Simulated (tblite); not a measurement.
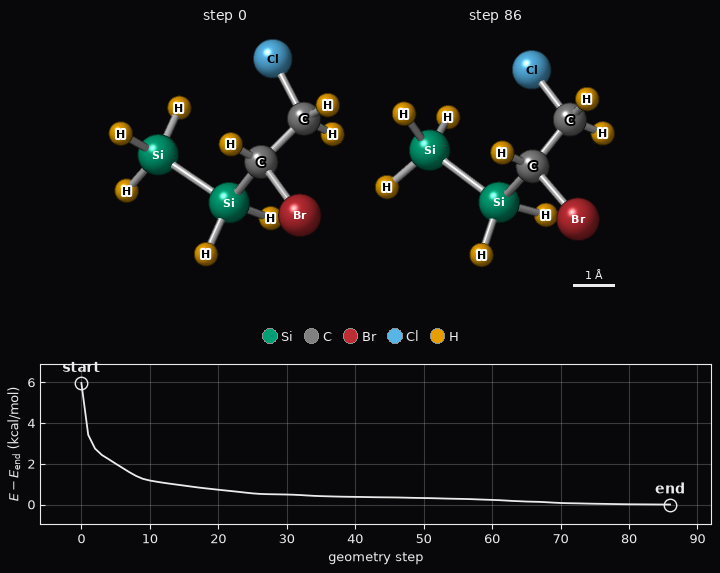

First and last geometry of a relaxation of C2H8BrClSi2, with the history of the run. The picture is a ball-and-stick view, seen at a tilt.

These are results of GFN2-xTB geometry optimisation, gas phase in tblite 0.8.0, not measurements. 

What do the curves and the structures tell?

It converged. The largest move after the best rigid fit is that of an H atom, 0.59 Å. By element the largest moves are H 0.59 Å, Cl 0.42 Å, Br 0.26 Å, C 0.13 Å, Si 0.12 Å. Some distances before and after: C–Si 1.840 → 1.931 Å, Br–C 2.001 → 1.967 Å, C–C 1.537 → 1.507 Å, H–Si 1.499 → 1.470 Å. Among the angles between lasting bonds that change: C–Si–H 111.4° → 103.0°, Si–Si–H 107.3° → 114.9°, C–Si–H 110.2° → 102.8°. Among other motions, groups turn about Si–Si by about 25°. After 86 geometry steps the energy has fallen by 5.97 kcal/mol. The run took 0.6 s on 1 thread of Arm Neoverse V2, with other jobs on the host.
